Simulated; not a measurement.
# Layer-resolved density of states of nine layers of Li₂Se(110)

The density of states of nine layers of Li₂Se(110), projected onto the atoms of each layer (PBEsol, 6 × 6 k-points in the plane). Symbols along the top name the layers, the dashed line is the valence edge. The brightest or darkest 1 % of values share one colour.

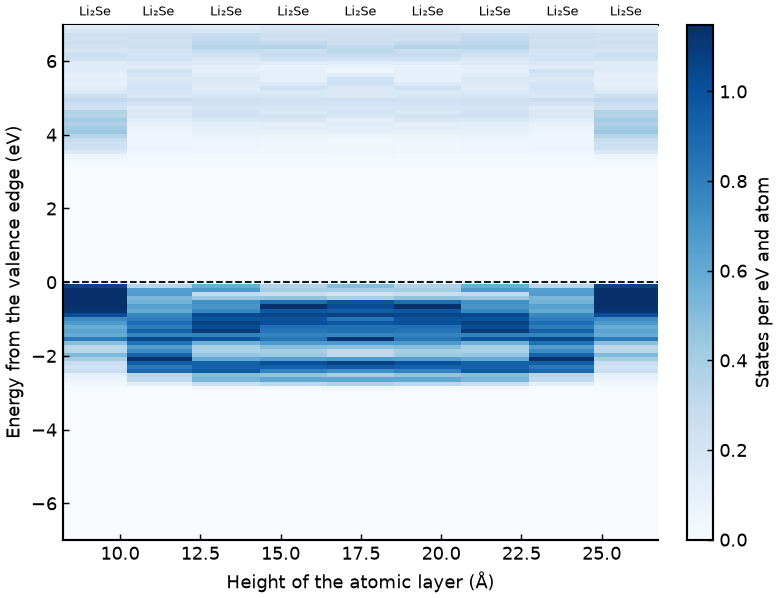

On this mesh of k-points the gap is 2.97 eV, and no layer has states in it.

Unless a measurement is named, the values are calculated.

Run time: 8.2 min on 4 threads of Arm Neoverse V1, shared host (relaxation of atoms and DOS, PBEsol, Li2Se, 27 atoms, k-mesh 6×6×1, cutoff 420 eV).
